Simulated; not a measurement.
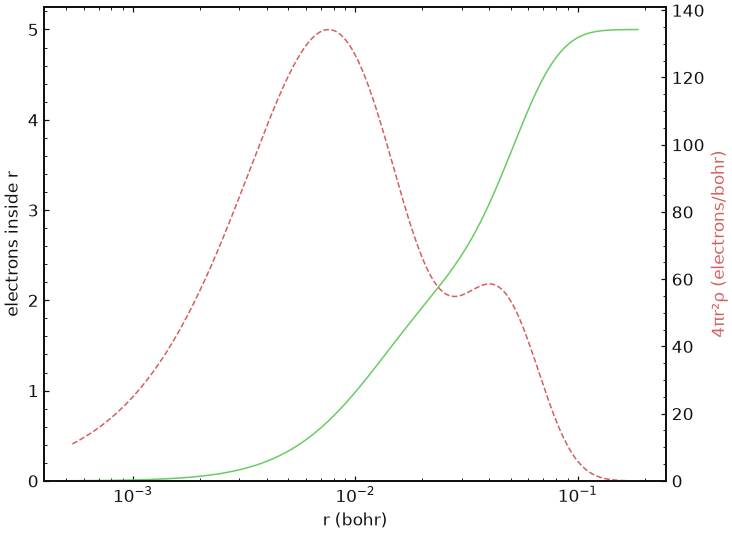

Pu⁸⁹⁺ (Z = 94, 5 electrons) in the configuration [He] 2s2 2p1 (2p1/2: 1). Level of theory: Dirac Kohn-Sham, BLYP, spin-unpolarised, spherical densities, point nucleus. Computed with the in-house radial solver.

The plot shows the number of electrons inside radius r (solid) and the radial density 4πr²ρ (dashed).

Describe it and give its main numbers.

The count levels off at 5 electrons. Half of them lie within 0.0300 bohr, 90 % within 0.0713 bohr and 99 % within 0.109 bohr. The radial density has a minimum at 0.0280 bohr, where the count stands at 2.4; this parts the shells that the density resolves.

Cost: the run behind this needed 0.04 s of wall time on one thread (processor not recorded).
